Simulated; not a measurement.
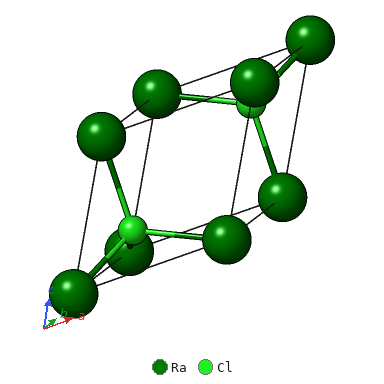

System: a slab cut from RaCl₂ (slab content Ra₂Cl₆), space group Fm-3m (No. 225) (cell built by us, not taken from a database). The picture shows the bulk cell.

Structure:
```
CELL_PARAMETERS angstrom
0.00000 3.70586 3.70586
3.70586 0.00000 3.70586
3.70586 3.70586 0.00000
ATOMIC_POSITIONS crystal
Ra 0.00000 0.00000 0.00000
Cl 0.25000 0.25000 0.25000
Cl 0.75000 0.75000 0.75000
```

Computed with an electronic-structure code: spacing and rumpling of the atomic planes of a slab cut from the relaxed bulk cell along the Miller plane (conventional indices), bottom to top, after all atoms relax, plane waves with PAW datasets, Γ-centred k mesh. Level: PBEsol, no spin polarisation.

```csv
setting,value
space group in which the indices count,225
Miller index h,1
Miller index k,1
Miller index l,1
top plane,Cl
bottom plane,Cl
planes,8
surface cell,"(1, 1)"
slab thickness as cut,10.7 Å
vacuum,15 Å
surface area,23.79 Å²
surface a,5.241 Å
surface b,5.241 Å
surface angle,120 °
slab atoms,8
wave cutoff,600 eV
k mesh,6×6×1
occupations,Gaussian
smearing width,0.05 eV
boundary,dipole corrected
```

What does the calculation give for the spacing change of each pair of planes? The cases: 1–2; 2–3; 3–4; 4–5; 5–6; 6–7; 7–8.

The least value, −0.136 Å, is that of 1–2 and 7–8, and the largest, 0.043 Å, that of 3–4 and 5–6. In rising order: 1–2 (−0.136), 7–8 (−0.136), 2–3 (−0.032), 6–7 (−0.032), 4–5 (0.008), 3–4 (0.043), 5–6 (0.043), in Å. The spacing to next, in Å, is 2.003 for 1–2, 1.038 for 2–3, 1.113 for 3–4, 2.148 for 4–5, 1.113 for 5–6, 1.038 for 6–7 and 2.003 for 7–8. The content of the two planes is Cl and Cl for 1–2, Cl and Ra for 2–3, Ra and Cl for 3–4, Cl and Cl for 4–5, Cl and Ra for 5–6, Ra and Cl for 6–7 and Cl and Cl for 7–8.

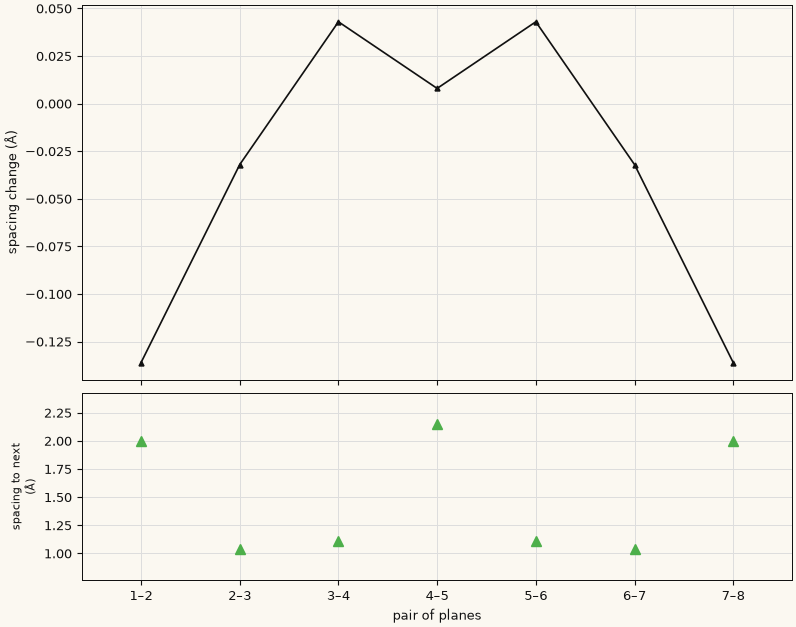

Keep in mind: no spin-orbit coupling, which matters for these elements; polar or open-shell cut of an insulator, not reconstructed; xc potential rough in thin density.

Timing: 4 timed runs behind this (inputs of 3 to 8 atoms) took 1.9 s to 2 min of wall time each, on 2 threads of Arm Neoverse V1. For example: PBEsol single point (2 runs, 3 to 8 atoms), 6.3 to 33 s each; PBEsol relaxation (8 atoms), 2 min. Launch command: `dft run input.yaml --threads 2 --pin off --max-ram 5632MiB --backend cpu --events-out ev --progress --plain --runs-dir out`. This isn't a like-for-like benchmark. The hosts were shared, so the times are rough. The program was a development build.
